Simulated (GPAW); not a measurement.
# How KSrCl3 (model structure) absorbs and reflects light

Wanted: where KSrCl3 (model structure) starts to absorb, how strongly, and its refractive index. The cell was made here by substitution or stacking, whether or not such a phase is known. It was built so: All Ca replaced by Sr and F replaced by Cl in the Pm-3m structure of KCaF3. The cell given below was relaxed beforehand with the unnamed code.

Calculated with GPAW 26.7.0; DFT, RPBE, plane-wave PAW (GPAW data sets), scalar-relativistic, RPA, optical limit.

## (1) Starting point

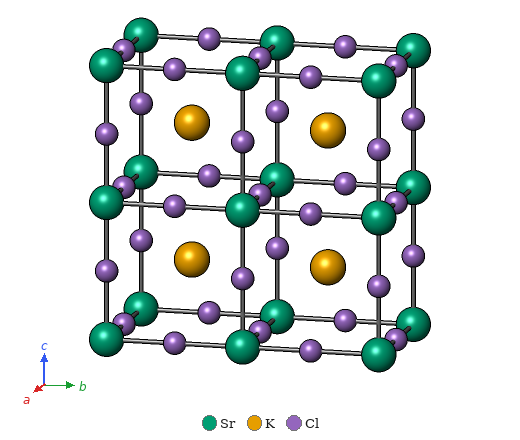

The starting structure, seen slightly off an axis (strontium teal, potassium orange, chlorine purple). 1×2×2 cells are drawn. Some periodic images of atoms are drawn too.

As a file:

```cif
data_structure
_symmetry_space_group_name_H-M 'P 1'
_symmetry_Int_Tables_number 1
_cell_length_a 5.7867
_cell_length_b 5.7867
_cell_length_c 5.7867
_cell_angle_alpha 90.000
_cell_angle_beta 90.000
_cell_angle_gamma 90.000
_cell_volume 193.77
loop_
_atom_site_label
_atom_site_type_symbol
_atom_site_fract_x
_atom_site_fract_y
_atom_site_fract_z
_atom_site_occupancy
Sr1 Sr 0.00000 0.00000 0.00000 1
K2 K 0.50000 0.50000 0.50000 1
Cl3 Cl 0.50000 0.00000 0.00000 1
Cl4 Cl 0.00000 0.00000 0.50000 1
Cl5 Cl 0.00000 0.50000 0.00000 1
```

## (2) Ground state

First the ground state: is it a metal or has it a gap?

This step: DFT, RPBE, plane-wave PAW (GPAW data sets), scalar-relativistic, ground state (GPAW 26.7.0).

File gs.py:

```python
from ase import Atoms
from ase.dft.bandgap import bandgap
from gpaw import GPAW, PW, FermiDirac

atoms = Atoms(['Sr', 'K', 'Cl', 'Cl', 'Cl'],
              cell=[[5.78671591, 0.00000000, 0.00000000],
                    [0.00000000, 5.78671591, 0.00000000],
                    [0.00000000, 0.00000000, 5.78671591]],
              scaled_positions=[[1.00000000, 0.00000000, 0.00000000],
                                [0.50000000, 0.50000000, 0.50000000],
                                [0.50000000, 0.00000000, 0.00000000],
                                [1.00000000, 0.00000000, 0.50000000],
                                [1.00000000, 0.50000000, 0.00000000]],
              pbc=[True, True, True])
atoms.calc = GPAW(mode=PW(500), xc='RPBE', kpts={'size': (4, 4, 4), 'gamma': True},
                  occupations=FermiDirac(0.05), maxiter=150, txt='gs.txt')
print('energy (eV)', atoms.get_potential_energy())
print('Fermi level (eV)', atoms.calc.get_fermi_level())
print('valence electrons', atoms.calc.get_number_of_electrons())
print('gap (eV)', bandgap(atoms.calc, output=None)[0])
print('direct gap (eV)', bandgap(atoms.calc, direct=True, output=None)[0])
atoms.calc.write('gs.gpw')
```

Started as:

```sh
$ OMP_NUM_THREADS=1 python gs.py
```

Numbers of over 12 decimals in the logs are rounded to 6 here.

The log of the run:

```text
__  _  _
 | _ |_)|_||  |
 |__||  | ||/\| - 26.7.0

Versions:
  Python: 3.12.14
  ASE:    3.29.0
  Numpy:  2.5.5
  Scipy:  1.18.1
  Libxc:  7.0.0

Input parameters:
  mode=PW(ecut=500.0),
  kpts=MonkhorstPack(size=(4, 4, 4), gamma=True),
  maxiter=150,
  occupations=Occupations(name='fermi-dirac', width=0.05, fixmagmom=False),
  xc=XC(name='RPBE')

Diagonalizing LCAO Hamiltonian
Converting LCAO to pw mode
     .-------------.
    /|             |
   / |             |
  /  |             |
 *   |             |
 |   |             |
 |   |    K        |
 |   .-------------.
 Cl /             /
 | Cl            /
 |/             /
 Sr-----Cl-----*

Atoms  # Å, Bohr magnetons
|   | symbol |        x |        y |        z |    initial magnetic moments |
| 0 |     Sr | 5.786716 | 0.000000 | 0.000000 | ( 0.0000,  0.0000,  0.0000) |
| 1 |      K | 2.893358 | 2.893358 | 2.893358 | ( 0.0000,  0.0000,  0.0000) |
| 2 |     Cl | 2.893358 | 0.000000 | 0.000000 | ( 0.0000,  0.0000,  0.0000) |
| 3 |     Cl | 5.786716 | 0.000000 | 2.893358 | ( 0.0000,  0.0000,  0.0000) |
| 4 |     Cl | 5.786716 | 2.893358 | 0.000000 | ( 0.0000,  0.0000,  0.0000) |

Unit cell  # Å
| periodic |        x |        y |        z |  lengths |    angles |
|      yes | 5.786716 | 0.000000 | 0.000000 | 5.786716 | 90.000000 |
|      yes | 0.000000 | 5.786716 | 0.000000 | 5.786716 | 90.000000 |
|      yes | 0.000000 | 0.000000 | 5.786716 | 5.786716 | 90.000000 |

Number of symmetries: 48
Symmetry operations  # r_c * U_cc + t_c -> r_c
|    | kind |            matrix            |
|  0 |  E   |  1, 0, 0,  0, 1, 0,  0, 0, 1 |
|  1 |  σ   |  1, 0, 0,  0, 1, 0,  0, 0,-1 |
|  2 |  σ   |  1, 0, 0,  0, 0, 1,  0, 1, 0 |
|  3 |  C4  |  1, 0, 0,  0, 0, 1,  0,-1, 0 |
|  4 |  C4  |  1, 0, 0,  0, 0,-1,  0, 1, 0 |
|  5 |  σ   |  1, 0, 0,  0, 0,-1,  0,-1, 0 |
|  6 |  σ   |  1, 0, 0,  0,-1, 0,  0, 0, 1 |
|  7 |  C2  |  1, 0, 0,  0,-1, 0,  0, 0,-1 |
|  8 |  σ   |  0, 1, 0,  1, 0, 0,  0, 0, 1 |
|  9 |  C2  |  0, 1, 0,  1, 0, 0,  0, 0,-1 |
| 10 |  C3  |  0, 1, 0,  0, 0, 1,  1, 0, 0 |
| 11 |  S6  |  0, 1, 0,  0, 0, 1, -1, 0, 0 |
| 12 |  S6  |  0, 1, 0,  0, 0,-1,  1, 0, 0 |
| 13 |  C3  |  0, 1, 0,  0, 0,-1, -1, 0, 0 |
| 14 |  C4  |  0, 1, 0, -1, 0, 0,  0, 0, 1 |
| 15 |  S4  |  0, 1, 0, -1, 0, 0,  0, 0,-1 |
| 16 |  C3  |  0, 0, 1,  1, 0, 0,  0, 1, 0 |
| 17 |  S6  |  0, 0, 1,  1, 0, 0,  0,-1, 0 |
| 18 |  σ   |  0, 0, 1,  0, 1, 0,  1, 0, 0 |
| 19 |  C4  |  0, 0, 1,  0, 1, 0, -1, 0, 0 |
| 20 |  C2  |  0, 0, 1,  0,-1, 0,  1, 0, 0 |
| 21 |  S4  |  0, 0, 1,  0,-1, 0, -1, 0, 0 |
| 22 |  S6  |  0, 0, 1, -1, 0, 0,  0, 1, 0 |
| 23 |  C3  |  0, 0, 1, -1, 0, 0,  0,-1, 0 |
| 24 |  S6  |  0, 0,-1,  1, 0, 0,  0, 1, 0 |
| 25 |  C3  |  0, 0,-1,  1, 0, 0,  0,-1, 0 |
| 26 |  C4  |  0, 0,-1,  0, 1, 0,  1, 0, 0 |
| 27 |  σ   |  0, 0,-1,  0, 1, 0, -1, 0, 0 |
| 28 |  S4  |  0, 0,-1,  0,-1, 0,  1, 0, 0 |
| 29 |  C2  |  0, 0,-1,  0,-1, 0, -1, 0, 0 |
| 30 |  C3  |  0, 0,-1, -1, 0, 0,  0, 1, 0 |
| 31 |  S6  |  0, 0,-1, -1, 0, 0,  0,-1, 0 |
| 32 |  C4  |  0,-1, 0,  1, 0, 0,  0, 0, 1 |
| 33 |  S4  |  0,-1, 0,  1, 0, 0,  0, 0,-1 |
| 34 |  S6  |  0,-1, 0,  0, 0, 1,  1, 0, 0 |
| 35 |  C3  |  0,-1, 0,  0, 0, 1, -1, 0, 0 |
| 36 |  C3  |  0,-1, 0,  0, 0,-1,  1, 0, 0 |
| 37 |  S6  |  0,-1, 0,  0, 0,-1, -1, 0, 0 |
| 38 |  σ   |  0,-1, 0, -1, 0, 0,  0, 0, 1 |
| 39 |  C2  |  0,-1, 0, -1, 0, 0,  0, 0,-1 |
| 40 |  σ   | -1, 0, 0,  0, 1, 0,  0, 0, 1 |
| 41 |  C2  | -1, 0, 0,  0, 1, 0,  0, 0,-1 |
| 42 |  C2  | -1, 0, 0,  0, 0, 1,  0, 1, 0 |
| 43 |  S4  | -1, 0, 0,  0, 0, 1,  0,-1, 0 |
| 44 |  S4  | -1, 0, 0,  0, 0,-1,  0, 1, 0 |
| 45 |  C2  | -1, 0, 0,  0, 0,-1,  0,-1, 0 |
| 46 |  C2  | -1, 0, 0,  0,-1, 0,  0, 0, 1 |
| 47 |  i   | -1, 0, 0,  0,-1, 0,  0, 0,-1 |

BZ-sampling:
  Number of BZ points: 64
  Number of IBZ points: 10

  Monkhorst-Pack size: [4, 4, 4]
  Monkhorst-Pack shift: [0.125, 0.125, 0.125]

K-points  # in reciprocal-cell coordinates
|   |                                coordinates |     weight |
| 0 | (  0.00000000,   0.00000000,   0.00000000) | 0.01562500 |
| 1 | (  0.25000000,   0.00000000,   0.00000000) | 0.09375000 |
| 2 | (  0.25000000,   0.25000000,   0.00000000) | 0.18750000 |
| 3 | (  0.25000000,   0.25000000,   0.25000000) | 0.12500000 |
| 4 | (  0.50000000,   0.00000000,   0.00000000) | 0.04687500 |
| 5 | (  0.50000000,   0.25000000,   0.00000000) | 0.18750000 |
| 6 | (  0.50000000,   0.25000000,   0.25000000) | 0.18750000 |
| 7 | (  0.50000000,   0.50000000,   0.00000000) | 0.04687500 |
| 8 | (  0.50000000,   0.50000000,   0.25000000) | 0.09375000 |
| 9 | (  0.50000000,   0.50000000,   0.50000000) | 0.01562500 |

Plane wave coefficients: 4956
Cutoff: 500.0 eV

Spin-components: 1 (collinear spins)
Bands:           22
Projectors:      25
Spin-degeneracy: 2
Datatype:        complex128

Parallelization:
  kpt:    1
  domain: 1
  band:   1

Density:
  Valence electrons: 40.0
  Components: 1
  Grid points: [30 30 30]
  Charge: 0.0  # |e|

Potential:
  Grid points: [30 30 30]

species:
  Sr:
    name:    Strontium
    id:
    Z:       38.0
    valence: 10
    core:    28
    charge:  0.0  # [|e|]
    compensation charges:
      type: gauss
      rc: 0.40  # [Å]
      lmax: 2
    cutoffs:
      filter: 2.39  # [Å]
      core: 1.85  # [Å]
    projectors
    | kind |    occ | energy [eV] | rcut [Å] |
    |   4s |  2.000 |     -40.924 |    1.291 |
    |   5s |  2.000 |      -3.484 |    1.291 |
    |   4p |  6.000 |     -22.868 |    1.291 |
    |    p |        |       4.343 |    1.291 |
    |    d |        |       0.000 |    1.254 |

    Using partial waves for Sr as LCAO basis

  K:
    name:    Potassium
    id:
    Z:       19.0
    valence: 9
    core:    10
    charge:  0.0  # [|e|]
    compensation charges:
      type: gauss
      rc: 0.35  # [Å]
      lmax: 2
    cutoffs:
      filter: 1.91  # [Å]
      core: 1.27  # [Å]
    projectors
    | kind |    occ | energy [eV] | rcut [Å] |
    |   3s |  2.000 |     -35.407 |    1.122 |
    |   4s |  1.000 |      -2.277 |    1.122 |
    |   3p |  6.000 |     -18.838 |    1.106 |
    |    p |        |       8.374 |    1.106 |
    |    d |        |       0.000 |    0.937 |

    Using partial waves for K as LCAO basis

  Cl:
    name:    Chlorine
    id:
    Z:       17.0
    valence: 7
    core:    10
    charge:  0.0  # [|e|]
    compensation charges:
      type: gauss
      rc: 0.25  # [Å]
      lmax: 2
    cutoffs:
      filter: 1.40  # [Å]
      core: 1.49  # [Å]
    projectors
    | kind |    occ | energy [eV] | rcut [Å] |
    |   3s |  2.000 |     -20.687 |    0.794 |
    |   3p |  5.000 |      -8.572 |    0.794 |
    |    s |        |       6.524 |    0.794 |
    |    p |        |      18.639 |    0.794 |
    |    d |        |       0.000 |    0.794 |

    Using partial waves for Cl as LCAO basis

Reference energy: -140567.183699  # eV

eigensolver:
  PPCG
  Converge bands: occupied
  niter=2

density mixing:
  MSR1-Mixer
  Pratt-step length: 0.05
  Maximum mixing coefficient: 0.75
  Old densities: 10
  SVD Regularization: 0.005
  Good broyden scale: 1.0
  Trust region scale: 1.0
  Backstep threshold: 4.0
  History deletion threshold: 6.0
  Fourier metric: weight=20.0, sigma=0.015

occupation numbers:
  Fermi-Dirac:
    width: 0.0500  # eV

poisson solver:
  ecut: 4000.0  # eV

xc functional:
  name: RPBE with 2 nearest neighbor stencil

convergence criteria:
- Maximum [total energy] change in last 3 cyles: 0.0005 eV / valence electron
- Maximum integral of absolute [dens]ity change: 0.0001 electrons / valence electron
- Maximum integral of absolute [eigenst]ate change: 4e-08 eV^2 / valence electron
maximum number of iterations: 150

SCF iterations
|iter     |      energy | eigst |  dens |
|iter:   1||  -19.107708 | -0.39 |       |
|iter:   2||  -18.992747 | -2.34 | -1.19 |
|iter:   3||  -18.526192 | -1.34 | -1.22 |
|iter:   4||  -18.545372 | -2.74 | -1.66 |
|iter:   5||  -18.553023 | -3.52 | -2.09 |
|iter:   6||  -18.553586c| -4.72 | -2.84 |
|iter:   7||  -18.553665c| -5.70 | -3.37 |
|iter:   8||  -18.553671c| -6.59 | -3.95 |
|iter:   9||  -18.553671c| -7.90c| -4.63c|

Converged in 9 steps
SCF loop duration: 13.098 s (1.455 s/step)
Energy contributions relative to reference atoms: (reference = -140567.183699)

Energy contributions:
  Kinetic:          14.760745
  Coulomb:         -13.607730
  Zero:             -0.895743
  External:          0.000000
  Xc:              -18.810943
  Entropy:          -0.000000
  Spinorbit:         0.000000
  ----------------------------
  Free energy:     -18.553671
  Extrapolated:    -18.553671

dipole moment: (-66.106286, -66.106286, -66.106286)  # |e|*Ang

Fermi level: 0.906
Eigenvalues  # (at kpt = [0.000, 0.000, 0.000])
| band index |      eig [eV] | occ [0-2] |
|          0 |       -33.150 |     2.000 |
|        ... |               |           |
|         12 |        -1.691 |     2.000 |
|         13 |        -1.691 |     2.000 |
|         14 |        -1.047 |     2.000 |
|         15 |        -1.047 |     2.000 |
|         16 |        -1.047 |     2.000 |
|         17 |        -0.932 |     2.000 |
|         18 |        -0.932 |     2.000 |
|         19 |        -0.932 |     2.000 |
|         20 |         3.863 |     0.000 |
|         21 |         7.420 |     0.000 |

Gap: 4.564 eV
Transition (v -> c):
  (s=0, k=9, n=19, [0.50, 0.50, 0.50]) -> (s=0, k=0, n=20, [0.00, 0.00, 0.00])
Direct/indirect transitions are different
Direct gap: 4.794 eV
Transition at: (s=0, k=0, n=19, [0.00, 0.00, 0.00])

--- standard output ---
energy (eV) -18.553671
Fermi level (eV) 0.906183
valence electrons 40.0
gap (eV) 4.564279
direct gap (eV) 4.794487
```

It took 15 s on 1 thread of Arm Neoverse V2, shared host; peak memory 0.2 GiB.

This step gave:

```
energy                 : -18.55 eV
Fermi energy           : 0.9062 eV
gap on the k-mesh      : 4.564 eV
direct gap on the mesh : 4.794 eV
electrons              : 40
```

There is a gap, 4.56 eV on this mesh (points off the mesh can give less), so no carriers' term is needed.

## (3) Bands for the response

At the fixed density, many empty bands are solved on the mesh of the response, since the spectrum sums over them.

This step: DFT, RPBE, plane-wave PAW (GPAW data sets), scalar-relativistic, bands at fixed density (GPAW 26.7.0).

File nscf.py:

```python
from ase.dft.bandgap import bandgap
from gpaw import GPAW, FermiDirac

calc = GPAW('gs.gpw').fixed_density(kpts={'size': (6, 6, 6), 'gamma': True}, nbands=55, convergence={'bands': 49},
                                    occupations=FermiDirac(0.001), txt='nscf.txt')
print('gap (eV)', bandgap(calc, output=None)[0])
print('direct gap (eV)', bandgap(calc, direct=True, output=None)[0])
calc.write('full.gpw', mode='all')
```

Started as:

```sh
$ OMP_NUM_THREADS=1 python nscf.py
```

The log of the run:

```text
Diagonalizing LCAO Hamiltonian
Converting LCAO to pw mode
convergence criteria:
- Maximum integral of absolute [eigenst]ate change: 4e-08 eV^2 / valence electron
maximum number of iterations: 150

SCF iterations
|iter     |      energy | eigst |  dens |
|iter:   1||             | +3.28 |       |
|iter:   2||             | +1.94 |       |
|iter:   3||             | +1.11 |       |
|iter:   4||             | +0.17 |       |
|iter:   5||             | -0.72 |       |
|iter:   6||             | -1.45 |       |
|iter:   7||             | -2.11 |       |
|iter:   8||             | -2.73 |       |
|iter:   9||             | -3.35 |       |
|iter:  10||             | -3.94 |       |
|iter:  11||             | -4.51 |       |
|iter:  12||             | -5.08 |       |
|iter:  13||             | -5.63 |       |
|iter:  14||             | -6.19 |       |
|iter:  15||             | -6.73 |       |
|iter:  16||             | -7.12 |       |
|iter:  17||             | -7.51c|       |
SCF steps: 17
  __  _  _
 | _ |_)|_||  |
 |__||  | ||/\| - 26.7.0

Versions:
  Python: 3.12.14
  ASE:    3.29.0
  Numpy:  2.5.5
  Scipy:  1.18.1
  Libxc:  7.0.0

Input parameters:
  mode=PW(ecut=500.0),
  convergence={'bands': 49},
  gpts=array([30, 30, 30]),
  kpts=MonkhorstPack(size=(6, 6, 6), gamma=True),
  maxiter=150,
  nbands=55,
  occupations=Occupations(name='fermi-dirac', width=0.001, fixmagmom=False),
  parallel={},
  xc=XC(name='RPBE')

--- standard output ---
gap (eV) 4.564279
direct gap (eV) 4.794487
```

It took 1.9 min on 1 thread; peak memory 0.3 GiB.

(Continued in part 2 of 2.)

[Machine, clock and banner lines and Python warnings are left out of the logs.]

[Logs are printed without paths, hosts, clocks, repeated set-up lines and the standing remarks that a program may print on its own settings, such as how far it seeks lower states.]

[Hosts, paths, dates, database ids (printed as entryN), source tags and the programs' standing remarks are cut or masked in the printed files.]
